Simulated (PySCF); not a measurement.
C6H8S: NMR shielding calculation

C6H8S (3-ethylthiophene), SMILES CCc1ccsc1, computed with GIAO KT2/pcSseg-1 NMR shielding, non-relativistic, IEF-PCM water (PySCF 2.14.0).

The geometry comes from this level: GFN2-xTB, MD frame at 3724.5 fs, 300 K. Figures and captions count atoms from 1; the log counts them from 0 in places.

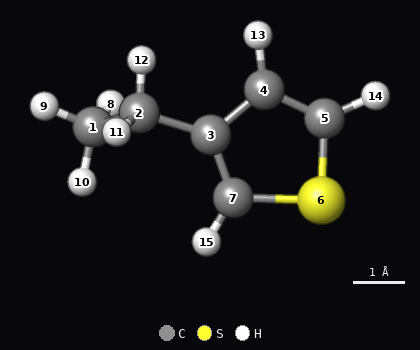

**Figure 1.** The structure (ball-and-stick view, seen at a tilt; atoms are numbered from 1 in the order of the input).

The input
```
{"job": {"kind": "nmr", "xc": "KT2", "basis": "pcSseg-1", "pop": false, "solvent": "water"}, "charge": 0, "multiplicity": 1}
C     -0.065408     0.894960     0.964672
C      1.037947     1.281572    -0.032560
C      0.515811     1.211615    -1.462855
C      0.466707     2.333613    -2.293820
C      0.004126     2.078398    -3.545270
S     -0.127839     0.473914    -3.846963
C      0.149984     0.112092    -2.144477
H     -1.005887     1.495593     0.853074
H      0.343871     1.050411     1.956534
H     -0.211526    -0.216220     0.938745
H      1.964887     0.727890     0.194063
H      1.139927     2.312397     0.153873
H      0.769841     3.344082    -1.959239
H     -0.100855     2.754714    -4.423934
H      0.031364    -0.857474    -1.814346
```

The first line tells a small driver script what to run in PySCF; the rest is the geometry in Å.

Hardware: 1 CPU thread, shared host.

Run as:
```bash
OMP_NUM_THREADS=1 python <driver script> task.json out
```

Output
```
coarse grid: 13104 points
cycle   1  E = -638.7691680424  dE =  9.613e-01  |g| = 5.245e-01  |ddm| = 3.778e+00
cycle   2  E = -638.6519096902  dE =  1.173e-01  |g| = 8.197e-01  |ddm| = 1.381e+00
cycle   3  E = -638.8431482700  dE = -1.912e-01  |g| = 1.429e-01  |ddm| = 1.024e+00
cycle   4  E = -638.8482932741  dE = -5.145e-03  |g| = 4.668e-02  |ddm| = 2.048e-01
cycle   5  E = -638.8488363313  dE = -5.431e-04  |g| = 1.350e-02  |ddm| = 5.062e-02
cycle   6  E = -638.8488738742  dE = -3.754e-05  |g| = 6.228e-03  |ddm| = 1.788e-02
cycle   7  E = -638.8488834544  dE = -9.580e-06  |g| = 2.108e-03  |ddm| = 7.373e-03
final grid: 121976 points
cycle   8  E = -638.8785596822  dE = -1.763e-04  |g| = 2.011e-02  |ddm| = 7.121e-02
cycle   9  E = -638.8783207336  dE =  2.389e-04  |g| = 3.435e-02  |ddm| = 5.429e-02
cycle  10  E = -638.8786494973  dE = -3.288e-04  |g| = 4.619e-03  |ddm| = 4.163e-02
cycle  11  E = -638.8786551740  dE = -5.677e-06  |g| = 1.605e-03  |ddm| = 5.859e-03
cycle  12  E = -638.8786558150  dE = -6.410e-07  |g| = 2.984e-04  |ddm| = 1.551e-03
cycle  13  E = -638.8786558375  dE = -2.256e-08  |g| = 5.672e-05  |ddm| = 3.208e-04
cycle  14  E = -638.8786558380  dE = -4.951e-10  |g| = 3.633e-05  |ddm| = 8.609e-05
cycle  15  E = -638.8786558383  dE = -3.178e-10  |g| = 1.336e-05  |ddm| = 4.565e-05
```

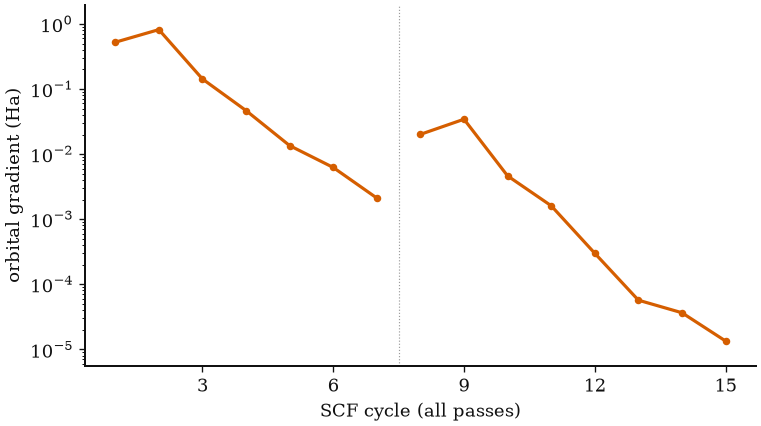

**Figure 2.** Convergence of the self-consistent field: orbital gradient against the SCF cycle. The dotted line marks the change from a coarse to the final integration grid. The first 7 cycles use a coarse grid, the final grid takes over at cycle 8, and the field converges after 15 cycles in all.

```
converged SCF energy = -638.8786558383

GIAO shielding tensors (ppm)
atom      isotropic    diamagn.    paramagn.     s11        s22        s33       span
  0 C      162.977     250.177     -87.200    149.974    158.951    180.007     30.032
  1 C      157.878     247.503     -89.625    141.032    158.180    174.423     33.391
  2 C       48.974     251.875    -202.901    -23.275     18.243    151.954    175.229
  3 C       61.348     246.058    -184.710     -1.485     60.863    124.665    126.150
  4 C       72.554     263.557    -191.003     -6.695     64.579    159.778    166.474
  5 S      298.822    1059.917    -761.096    153.888    320.134    422.443    268.555
  6 C       64.106     250.182    -186.076     -6.604     59.567    139.354    145.958
  7 H       29.493      30.298      -0.805     25.933     28.093     34.454      8.521
  8 H       30.090      30.662      -0.571     25.903     27.313     37.055     11.153
  9 H       29.132      31.954      -2.821     24.683     28.182     34.532      9.850
 10 H       28.387      29.675      -1.288     24.345     26.547     34.269      9.924
 11 H       29.083      31.374      -2.292     23.451     29.853     33.944     10.493
 12 H       24.310      29.423      -5.113     20.466     25.418     27.046      6.580
 13 H       24.229      27.261      -3.031     20.378     23.883     28.427      8.050
 14 H       25.136      33.390      -8.254     21.773     25.498     28.137      6.364
```

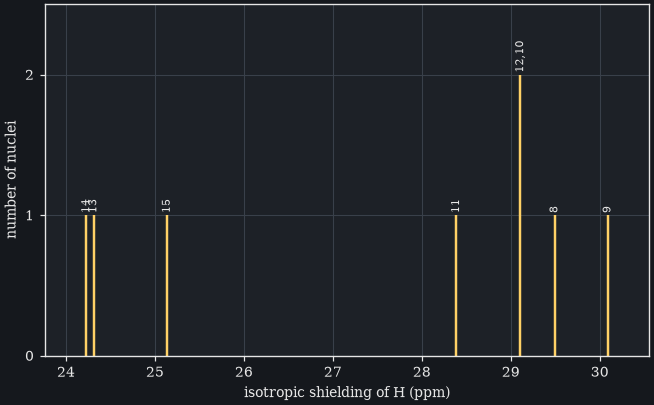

**Figure 3.** Isotropic shieldings of the hydrogen nuclei in this fixed geometry, labelled by atom number; shielding grows to the right, so chemical shift grows to the left. The least shielded is H14 (24.2 ppm), the most shielded H9 (30.1 ppm).

Results in brief

| quantity | value |
| --- | --- |
| outcome | converged |
| total energy | −638.878656 hartree |
| HOMO | −5.69 eV |
| LUMO | −1.25 eV |
| dipole moment | 1.16 D |
| isotropic shielding, C | 49.0 to 163.0 ppm |
| isotropic shielding, S | 298.8 ppm |
| isotropic shielding, H | 24.2 to 30.1 ppm |
| wall time | 16 s |
| peak memory | 0.67 GiB |

Hardware used: one thread of Arm Neoverse V1. The machine was shared with other jobs.
